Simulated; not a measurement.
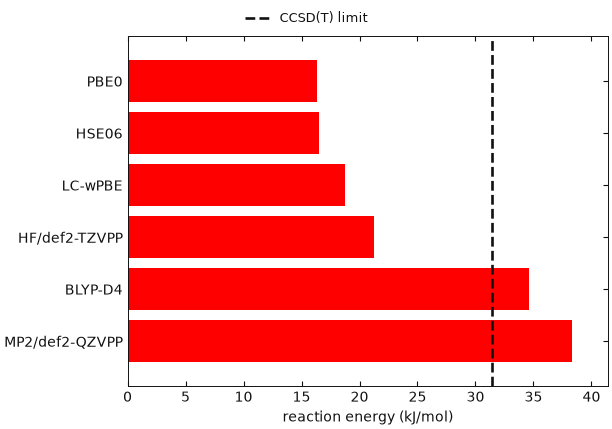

Electronic reaction energy of GeSiH₅OCl ([SiH3][O][GeH2][Cl]) + H₂ ([H][H]) → GeH₃Cl ([Cl][GeH3]) + SiH₄O (O[SiH3]) (SMILES in brackets) at several levels (functionals in def2-TZVPP unless a basis is named), isolated molecules at PBE0-D4 triple-zeta geometries, minima by their frequencies, no zero-point or thermal terms. The line is frozen-core CCSD(T) at the basis limit (MP2 extrapolated from triple and quadruple zeta, plus CCSD(T) less MP2 in a smaller set). No dispersion term is added to PBE0, HSE06 and LC-wPBE. The distance of MP2/def2-QZVPP to the limit includes basis error.

What range do the values span, the line included?

From 16.4 kJ/mol (PBE0) to 38.4 kJ/mol (MP2/def2-QZVPP).

Which level comes closest to the line (CCSD(T) limit), and which misses most?

Closest BLYP-D4 (34.6 kJ/mol), against 31.5 kJ/mol; farthest PBE0 (16.4 kJ/mol).

Note: no scalar relativity up to krypton; outer-core shells are correlated without core-valence functions, which makes the correlated values less sure; one conformer of each flexible molecule.
